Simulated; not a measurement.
# Geometry relaxation of MoH₂OF₆ (part 1 of 2)

- system: MoH₂OF₆
- method: RKS PBE0/def2-SVP

The input holds or restrains some coordinates. It belongs to a series of runs on one base structure; here: pulled along the bonds that form and break, towards end B. Figures and captions count atoms from 1; the log counts them from 0 in places.

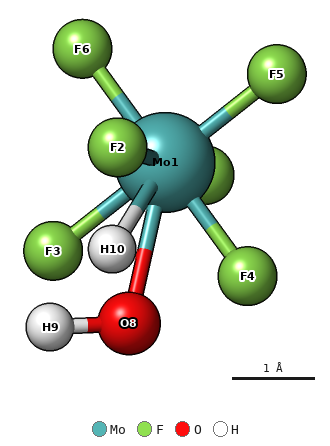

The starting structure (ball-and-stick view, seen at an oblique angle; atoms are numbered from 1 in the order of the input). Sticks mark near contacts.

Input
```yaml
crystal:
  periodic: [false, false, false]
  atoms:
    - { symbol: Mo, position_ang: [0.0, 0.0, 0.0] }
    - { symbol: F, position_ang: [0.0, 0.0, 2.12] }
    - { symbol: F, position_ang: [1.77, 0.0, 0.0] }
    - { symbol: F, position_ang: [0.0, 1.77, 0.0] }
    - { symbol: F, position_ang: [-1.77, 0.0, 0.0] }
    - { symbol: F, position_ang: [0.0, -1.77, 0.0] }
    - { symbol: F, position_ang: [0.0, 0.0, -1.77] }
    - { symbol: O, position_ang: [1.4195, 1.4788, 0.6811] }
    - { symbol: H, position_ang: [2.1501, 1.0257, 1.2113] }
    - { symbol: H, position_ang: [0.8521, 0.8877, 1.806] }
basis:
  gaussian: { orbitals: def2-SVP }
hamiltonian:
  xc: pbe0
relax:
  f_tol: 0.15
  max_steps: 25
  restrain:
    - { distance: [0, 7], at: 1.86, k: 30.0 }
    - { distance: [9, 1], at: 0.92, k: 30.0 }
    - { distance: [0, 1], at: 2.97, k: 30.0 }
    - { distance: [9, 7], at: 2.21, k: 30.0 }
```

Launched with:
```bash
dft run input.yaml --threads 4 --pin off --max-ram 5120MiB --backend cpu --events-out ev --progress --plain --runs-dir out
```

The program's output
```
The last accepted step is kept in [file] (removed where the run ends without a failure and the disk answers)
Engine: dft, aarch64-unknown-linux-gnu
Functional definition: PBE0
  parameter a = 0.25
  parameter kappa = 0.804
  parameter beta = 0.06672455060314922
  exchange = (1 - a)*pbe_x(kappa = kappa, mu = beta*pi^2/3) + a*exact_x
  correlation = pbe_c(beta = beta)
1455 factors; integrals over basis functions are off by at most 4.1e-4 eV
mean field evaluation 1: about -20180.0492 eV, gradient 1.0e2 eV
mean field evaluation 2: about -19863.6805 eV, gradient 3.5e2 eV
mean field evaluation 4: about -20189.6837 eV, gradient 7.4e1 eV
mean field evaluation 8: about -20199.2858 eV, gradient 7.5e-1 eV
mean field evaluation 16: about -20199.4513 eV, gradient 5.8e-3 eV
mean field -20199.45133336 eV, -742.3161448211 hartree, gradient 6.4e-5 eV, S^2 0.000000; 0 other end points of the search recorded, 0 dependent functions left out
the calculation of the forces begins
reference -20199.45139180 eV, -742.3161469688 hartree; 39, 39 occupied and 100, 100 virtual orbitals, 1455 factors
relax step   1: F+E_penalty+E_count = -20199.45133336 eV  Δ(F+E_penalty+E_count) = +0.000e0 eV  max|allowed force component| = 1.567e1 eV/Å  E_restraint = 24.06935195 eV  max|allowed force component, restraints' pulls added| = 2.160e1 eV/Å  Δτ_max = 0.0000 Å  (43 SCF iters, accepted)
  distance Mo 0 - O 7 = 2.1600 Å
  distance H 9 - F 1 = 1.2699 Å
  distance Mo 0 - F 1 = 2.1200 Å
  distance H 9 - O 7 = 1.3917 Å
these checks for a lower state are left out or cut short: starts, cluster_reference, orbital_swaps, neighbouring_geometries, increment
1455 factors; integrals over basis functions are off by at most 4.9e-4 eV
mean field evaluation 32: about -20202.6905 eV, gradient 3.6e-2 eV
mean field -20202.69049948 eV, -742.4351819806 hartree, gradient 1.7e-5 eV, S^2 0.000000; 0 other end points of the search recorded, 0 dependent functions left out
[... from here on the field's lines of each further geometry are left out, up to the last ...]
relax step   2: F+E_penalty+E_count = -20202.69049948 eV  Δ(F+E_penalty+E_count) = -3.239e0 eV  max|allowed force component| = 9.471e0 eV/Å  E_restraint = 12.13151458 eV  max|allowed force component, restraints' pulls added| = 1.619e1 eV/Å  Δτ_max = 0.1946 Å  (57 SCF iters, accepted)
relax step   3: F+E_penalty+E_count = -20204.52426427 eV  Δ(F+E_penalty+E_count) = -1.834e0 eV  max|allowed force component| = 7.075e0 eV/Å  E_restraint = 4.44319836 eV  max|allowed force component, restraints' pulls added| = 9.960e0 eV/Å  Δτ_max = 0.1949 Å  (47 SCF iters, accepted)
relax step   4: F+E_penalty+E_count = -20206.47374570 eV  Δ(F+E_penalty+E_count) = -1.949e0 eV  max|allowed force component| = 3.159e0 eV/Å  E_restraint = 0.60398040 eV  max|allowed force component, restraints' pulls added| = 4.070e0 eV/Å  Δτ_max = 0.1950 Å  (44 SCF iters, accepted)
relax step   5: F+E_penalty+E_count = -20207.69546807 eV  Δ(F+E_penalty+E_count) = -1.222e0 eV  max|allowed force component| = 2.096e0 eV/Å  E_restraint = 0.04475117 eV  max|allowed force component, restraints' pulls added| = 1.227e0 eV/Å  Δτ_max = 0.1945 Å  (44 SCF iters, accepted)
relax step   6: F+E_penalty+E_count = -20208.18714752 eV  Δ(F+E_penalty+E_count) = -4.917e-1 eV  max|allowed force component| = 1.584e0 eV/Å  E_restraint = 0.02613682 eV  max|allowed force component, restraints' pulls added| = 1.207e0 eV/Å  Δτ_max = 0.2000 Å  (41 SCF iters, accepted)
relax step   7: F+E_penalty+E_count = -20208.57746687 eV  Δ(F+E_penalty+E_count) = -3.903e-1 eV  max|allowed force component| = 8.300e-1 eV/Å  E_restraint = 0.01404908 eV  max|allowed force component, restraints' pulls added| = 1.452e0 eV/Å  Δτ_max = 0.1949 Å  (41 SCF iters, accepted)
relax step   8: F+E_penalty+E_count = -20208.78430639 eV  Δ(F+E_penalty+E_count) = -2.068e-1 eV  max|allowed force component| = 5.552e-1 eV/Å  E_restraint = 0.00740017 eV  max|allowed force component, restraints' pulls added| = 9.272e-1 eV/Å  Δτ_max = 0.2000 Å  (40 SCF iters, accepted)
relax step   9: F+E_penalty+E_count = -20208.93488285 eV  Δ(F+E_penalty+E_count) = -1.506e-1 eV  max|allowed force component| = 4.636e-1 eV/Å  E_restraint = 0.00419582 eV  max|allowed force component, restraints' pulls added| = 4.984e-1 eV/Å  Δτ_max = 0.2000 Å  (40 SCF iters, accepted)
relax step  10: F+E_penalty+E_count = -20209.03723092 eV  Δ(F+E_penalty+E_count) = -1.023e-1 eV  max|allowed force component| = 1.284e0 eV/Å  E_restraint = 0.01888892 eV  max|allowed force component, restraints' pulls added| = 2.102e0 eV/Å  Δτ_max = 0.1948 Å  (41 SCF iters, accepted)
relax step  11: F+E_penalty+E_count = -20209.13479749 eV  Δ(F+E_penalty+E_count) = -9.757e-2 eV  max|allowed force component| = 1.126e0 eV/Å  E_restraint = 0.00467285 eV  max|allowed force component, restraints' pulls added| = 1.126e0 eV/Å  Δτ_max = 0.2000 Å  (40 SCF iters, accepted)
relax step  12: F+E_penalty+E_count = -20209.21074383 eV  Δ(F+E_penalty+E_count) = -7.595e-2 eV  max|allowed force component| = 4.305e-1 eV/Å  E_restraint = 0.00358374 eV  max|allowed force component, restraints' pulls added| = 2.560e-1 eV/Å  Δτ_max = 0.1545 Å  (41 SCF iters, accepted)
relax step  13: F+E_penalty+E_count = -20209.19189996 eV  Δ(F+E_penalty+E_count) = +1.884e-2 eV  max|allowed force component| = 1.791e0 eV/Å  E_restraint = 0.01312771 eV  max|allowed force component, restraints' pulls added| = 1.791e0 eV/Å  Δτ_max = 0.1908 Å  (43 SCF iters, rejected (line search))
relax step  14: F+E_penalty+E_count = -20209.24219188 eV  Δ(F+E_penalty+E_count) = -3.145e-2 eV  max|allowed force component| = 3.880e-1 eV/Å  E_restraint = 0.00402935 eV  max|allowed force component, restraints' pulls added| = 2.829e-1 eV/Å  Δτ_max = 0.0916 Å  (35 SCF iters, accepted)
relax step  15: F+E_penalty+E_count = -20209.26526752 eV  Δ(F+E_penalty+E_count) = -2.308e-2 eV  max|allowed force component| = 3.744e-1 eV/Å  E_restraint = 0.00355191 eV  max|allowed force component, restraints' pulls added| = 2.907e-1 eV/Å  Δτ_max = 0.1000 Å  (36 SCF iters, accepted)
relax step  16: F+E_penalty+E_count = -20209.27914355 eV  Δ(F+E_penalty+E_count) = -1.388e-2 eV  max|allowed force component| = 3.146e-1 eV/Å  E_restraint = 0.00398662 eV  max|allowed force component, restraints' pulls added| = 6.604e-2 eV/Å  Δτ_max = 0.1350 Å  (36 SCF iters, accepted)
relax step  17: F+E_penalty+E_count = -20209.07404780 eV  Δ(F+E_penalty+E_count) = +2.051e-1 eV  max|allowed force component| = 3.072e0 eV/Å  E_restraint = 0.13610974 eV  max|allowed force component, restraints' pulls added| = 5.411e0 eV/Å  Δτ_max = 0.1953 Å  (42 SCF iters, rejected (line search))
relax step  18: F+E_penalty+E_count = -20209.26495897 eV  Δ(F+E_penalty+E_count) = +1.418e-2 eV  max|allowed force component| = 5.213e-1 eV/Å  E_restraint = 0.00258541 eV  max|allowed force component, restraints' pulls added| = 4.746e-1 eV/Å  Δτ_max = 0.0957 Å  (35 SCF iters, rejected (line search))
the calculation of the forces begins
reference -20209.27878429 eV, -742.6772969817 hartree; 39, 39 occupied and 100, 100 virtual orbitals, 1460 factors
relax step  19: F+E_penalty+E_count = -20209.27872546 eV  Δ(F+E_penalty+E_count) = +4.181e-4 eV  max|allowed force component| = 3.144e-1 eV/Å  E_restraint = 0.00303011 eV  max|allowed force component, restraints' pulls added| = 4.160e-2 eV/Å  Δτ_max = 0.0276 Å  (36 SCF iters, accepted)
```

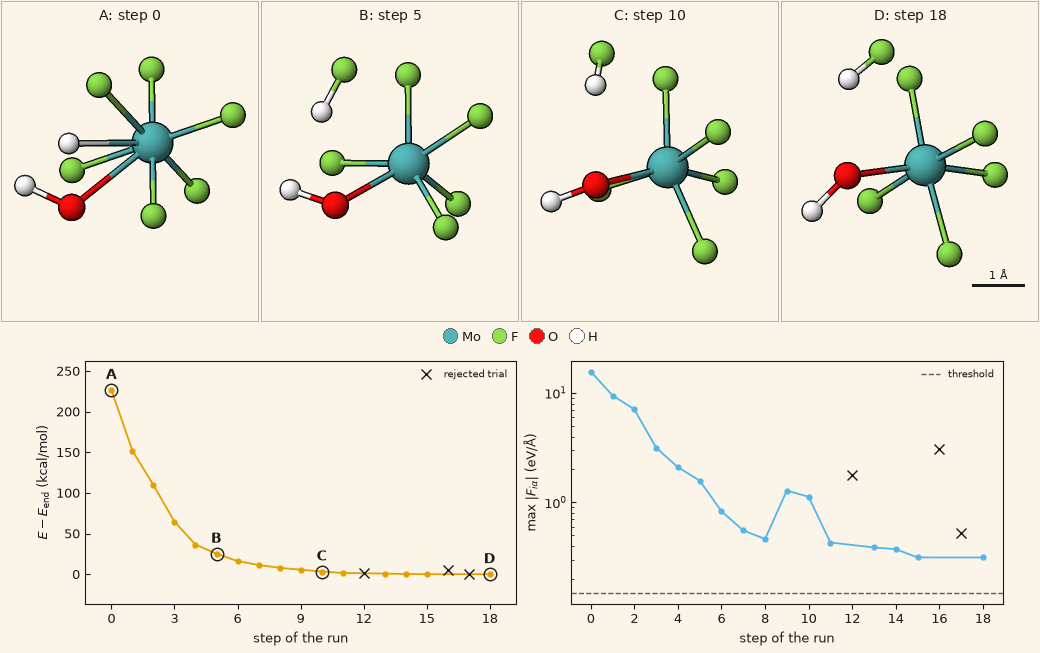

Frames of the restrained relaxation (ball-and-stick view, seen at a tilt) above the curves, on which the letters mark them (the first geometry is step 0 here and step 1 in the log).

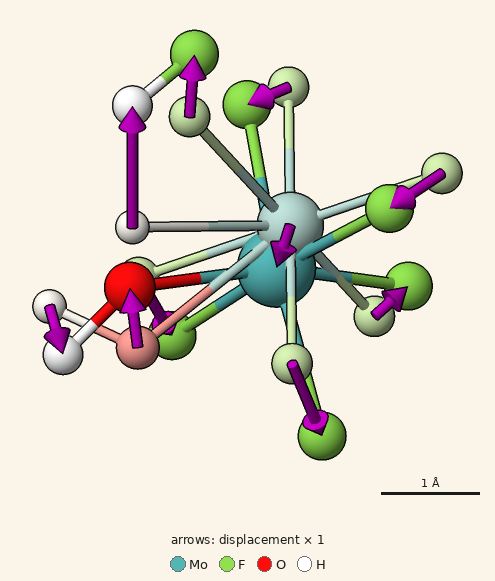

Start (faint) and end (solid) with the displacements as pink arrows, at true length (ball-and-stick view, seen at a tilt). The two geometries are laid on each other by the best rigid fit. The largest move after the best rigid fit is that of H10, 1.39 Å. By element the largest moves are H 1.39 Å, F 1.09 Å, O 0.62 Å, Mo 0.48 Å. Among the contacts that change: Mo1–H10 2.185 → 3.170 Å, Mo1–F2 2.120 → 2.981 Å, F2–H10 1.270 → 0.922 Å, Mo1–O8 2.160 → 1.851 Å. New bonds form: F2–H10 (1.27 → 0.92 Å). Bonds break: Mo1–F2 (2.12 → 2.98 Å). Among the angles that change: F7–Mo1–O8 108.4° → 166.3°, F4–Mo1–O8 46.8° → 87.3°, F3–Mo1–O8 48.9° → 85.0°. After 18 geometry steps the energy has fallen by 226.6 kcal/mol. Largest force component: 16 eV/Å at the start, 0.31 eV/Å at the end. The line search rejected the trial steps at points 12, 16, 17 (counted from 0) and went back. (Atoms are counted from 1 in the order of the input.)

```
  distance Mo 0 - O 7 = 1.8512 Å
  distance H 9 - F 1 = 0.9221 Å
  distance Mo 0 - F 1 = 2.9808 Å
  distance H 9 - O 7 = 2.2084 Å
1460 factors; integrals over basis functions are off by at most 8.0e-4 eV
mean field -20209.27872546 eV, -742.6772948195 hartree, gradient 1.8e-5 eV, S^2 0.000000; 1 other end points of the search recorded, 0 dependent functions left out
the calculation of the forces begins
reference -20209.27878429 eV, -742.6772969817 hartree; 39, 39 occupied and 100, 100 virtual orbitals, 1460 factors
Total energy: -20209.27878429 eV, -742.6772969817 hartree
Atom 0 at     0.296576     0.235819    -0.263061 Å, force     0.197403     0.223189    -0.152293 eV/Å
Atom 1 at    -0.248488    -0.344124     2.609551 Å, force    -0.113491    -0.124152     0.314446 eV/Å
Atom 2 at     1.927460    -0.030842    -1.083401 Å, force    -0.013427    -0.011920    -0.002808 eV/Å
Atom 3 at     0.181597     1.880890    -1.082891 Å, force     0.002602     0.004951     0.005277 eV/Å
Atom 4 at    -1.361366     0.519345     0.416999 Å, force     0.004354    -0.010661    -0.013279 eV/Å
Atom 5 at     0.340189    -1.475272     0.337109 Å, force     0.005096    -0.004841     0.011405 eV/Å
Atom 6 at    -0.394187    -0.379966    -1.838510 Å, force     0.009998     0.000366     0.018472 eV/Å
Atom 7 at     1.283950     1.063876     1.065951 Å, force    -0.176851    -0.168026    -0.141044 eV/Å
Atom 8 at     2.091389     1.590534     0.981668 Å, force     0.018593     0.025410    -0.013506 eV/Å
Atom 9 at     0.304581     0.331940     2.904984 Å, force     0.065722     0.065684    -0.026671 eV/Å
Dipole moment:     0.546384     0.482401     0.599584 e Å
```

Trajectory as extended XYZ (Å, eV, eV/Å), 19 frames, from step=1 to step=19
```
10
Properties=species:S:1:pos:R:3:forces:R:3 step=1 energy=-20199.45133
Mo    0.0000    0.0000    0.0000    0.0732   1.3965   2.1566
F     0.0000    0.0000    2.1200    1.2667   1.1749  -1.3191
F     1.7700    0.0000    0.0000    5.7246 -12.0631  -7.0026
F     0.0000    1.7700    0.0000  -12.2720   5.3502  -7.0196
F    -1.7700    0.0000    0.0000   -2.1679  -0.0527   0.4700
F     0.0000   -1.7700    0.0000    0.0055  -2.5977   0.3834
F     0.0000    0.0000   -1.7700    0.1422   0.0254  -1.9108
O     1.4195    1.4788    0.6811    6.9089   4.5305  15.6742
H     2.1501    1.0257    1.2113    1.1528   1.4253  -0.5958
H     0.8521    0.8877    1.8060   -0.8340   0.8107  -0.8361
10
Properties=species:S:1:pos:R:3:forces:R:3 step=2 energy=-20202.69050
Mo    0.0429    0.0503   -0.0889    1.2971   2.0383   3.1391
F     0.0324    0.0324    2.2921    1.9924   2.0442  -2.2014
F     1.8266   -0.0985   -0.0721    3.8117  -8.9008  -4.4210
F    -0.0936    1.8251   -0.0720   -8.4434   3.3505  -4.2153
F    -1.7705    0.0034    0.0020   -0.4199  -0.2069   0.5886
F     0.0032   -1.7711    0.0010   -0.1550  -0.3973   0.5592
F     0.0027    0.0016   -1.8211    0.2183   0.0838  -2.5863
O     1.4573    1.5039    0.6570    3.1676   1.7040   9.4709
H     2.1680    1.0394    1.1984    0.1509   1.1226  -0.9889
H     0.7527    0.8057    1.9518   -1.6197  -0.8384   0.6551
10
Properties=species:S:1:pos:R:3:forces:R:3 step=3 energy=-20204.52426
Mo    0.1116    0.1248   -0.1707    0.5664   0.7050   4.1086
F     0.0618    0.0643    2.4246   -0.0419  -0.1502  -1.0229
F     1.8749   -0.1997   -0.1146    2.8280  -7.0755  -2.7558
F    -0.1840    1.8686   -0.1110   -6.3464   2.6670  -2.5826
F    -1.7516    0.0010    0.0115    1.1298  -0.0381   0.4905
F     0.0016   -1.7496    0.0105   -0.0217   1.2552   0.5134
F     0.0077    0.0046   -1.8667    0.3349   0.1736  -3.6415
O     1.4840    1.5109    0.5916    1.4845   0.7791   5.8468
H     2.1600    1.0523    1.1788   -0.2053   0.8394  -1.3903
H     0.6557    0.7150    2.0944    0.2718   0.8443   0.4338
```

The PBE0/def2-SVP relaxation behind this (10 atoms in its input) took 64 s (wall time) on 4 threads of Arm Neoverse V2, with a peak memory of 0.44 GiB. The host was shared, and the program was a development build.
